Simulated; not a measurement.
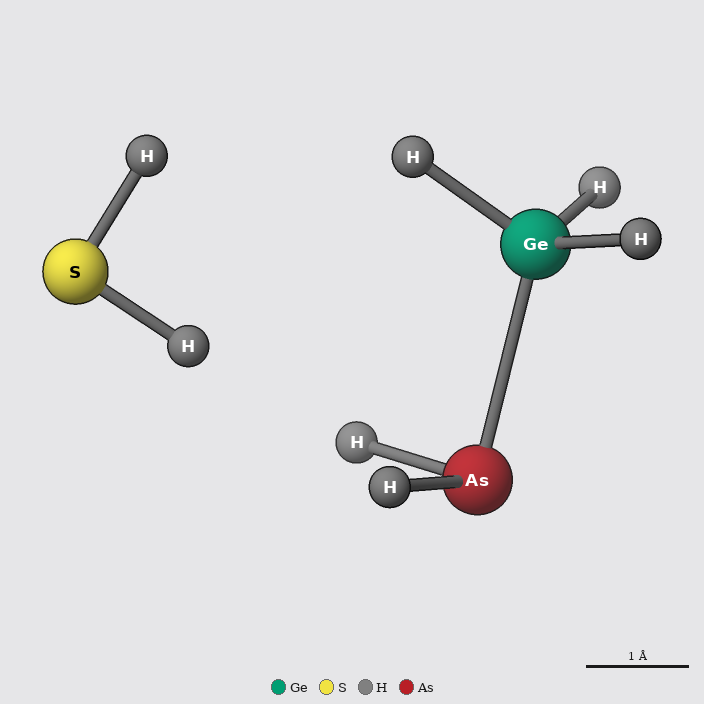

Rendered structure (ball-and-stick style). Every bond is drawn as one stick, whatever its order.

The geometry was computed by an optimisation with PBE0-D4/def2-TZVP.

What does the picture show?

Formula AsGeH₇S. Judged by distances it falls into 2 fragments: AsGeH5, H2S. Coordination: 1 Ge tetrahedral; 1 S bent; 1 As trigonal pyramidal.

Timing: the PBE0-D4/def2-TZVP run behind this (10 atoms in its input) took 80 s of wall time on 8 threads of Arm Neoverse V2. The host was shared, and the program was a development build.
